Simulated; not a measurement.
## Run report: C3H11AlO, single-point calculation

- system: C3H11AlO, SMILES C[Al-](C)(C)[OH2+]
- method: r2SCAN/def2-SVP, RKS

The geometry was optimised with wB97X-V/def2-SVP.

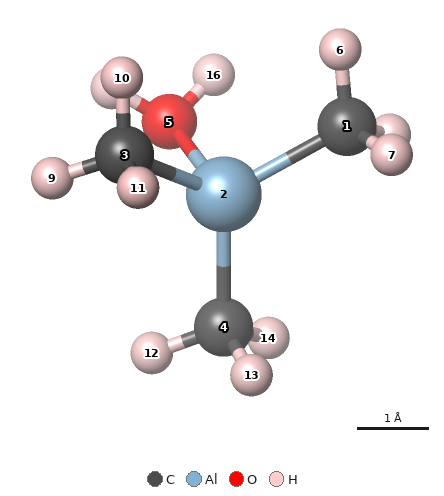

The structure as given in the input (ball-and-stick view, seen at a tilt; atoms are numbered from 1 in the order of the input). Sticks mark near contacts. Bond lengths as drawn: Al–C 1.97 to 1.99 Å, Al–O 2.06 Å, C–H 1.11 Å and H–O 0.97 Å.

The input
```yaml
crystal:
  periodic: [false, false, false]
  atoms:
    - symbol: C
      position_ang: [-0.635875, 0.725203, -1.719588]
    - symbol: Al
      position_ang: [0.081664, -0.141581, -0.081822]
    - symbol: C
      position_ang: [1.705993, 0.656297, 0.738831]
    - symbol: C
      position_ang: [-0.212147, -2.080336, 0.143716]
    - symbol: O
      position_ang: [-1.274219, 0.688776, 1.233457]
    - symbol: H
      position_ang: [-0.579163, 1.830501, -1.699832]
    - symbol: H
      position_ang: [-0.056555, 0.409943, -2.607972]
    - symbol: H
      position_ang: [-1.686114, 0.451120, -1.938709]
    - symbol: H
      position_ang: [1.865098, 0.347427, 1.790229]
    - symbol: H
      position_ang: [1.720480, 1.762821, 0.712799]
    - symbol: H
      position_ang: [2.612606, 0.330521, 0.194636]
    - symbol: H
      position_ang: [-0.014689, -2.424061, 1.175740]
    - symbol: H
      position_ang: [0.460527, -2.663045, -0.513593]
    - symbol: H
      position_ang: [-1.242561, -2.387925, -0.112895]
    - symbol: H
      position_ang: [-0.835583, 1.231787, 1.905341]
    - symbol: H
      position_ang: [-1.909459, 1.262542, 0.779641]
basis:
  gaussian:
    orbitals: def2-SVP
hamiltonian:
  xc: r2scan
```

Launch command:
```bash
dft run in.yaml --threads 8 --pin off --max-ram 17400MiB --events-out events.jsonl --progress --plain --runs-dir runs
```

Log
```
Functional definition: r2SCAN
  name "r2SCAN"
  parameter k0 = 0.174
  parameter k1 = 0.065
  parameter a1 = 4.9479
  exchange = r2scan_x(k0 = k0, k1 = k1, a1 = a1)
  correlation = r2scan_c
1448 factors; their error is unknown
mean field evaluation 1: about -11906.1330 eV, gradient 9.2e1 eV
mean field evaluation 2: about -11891.9065 eV, gradient 1.1e2 eV
mean field evaluation 4: about -11925.7162 eV, gradient 5.8e0 eV
mean field evaluation 8: about -11925.7931 eV, gradient 2.1e-2 eV
mean field evaluation 16: about -11925.7391 eV, gradient 1.8e-5 eV
mean field -11925.73911139 eV, -438.2628287872 hartree, gradient 1.8e-5 eV, S^2 0.000000; 0 other end points of the search recorded, 0 dependent functions left out
reference -11925.73912349 eV, -438.2628292319 hartree; 25, 25 occupied and 104, 104 virtual orbitals, 1448 factors
Total energy: -11925.73912349 eV, -438.2628292319 hartree
```

Summary

```json
{"quantity": "outcome", "value": "converged"}
{"quantity": "total energy", "value": "−438.262829 hartree"}
{"quantity": "basis functions", "value": "129"}
{"quantity": "SCF solution under orbital rotations", "value": "stable"}
{"quantity": "hardware", "value": "8 threads of Arm Neoverse V2, 24 GiB of memory available, shared host"}
{"quantity": "wall time", "value": "1.4 s (CPU time 8.6 s)"}
{"quantity": "peak memory", "value": "0.21 GiB"}
```
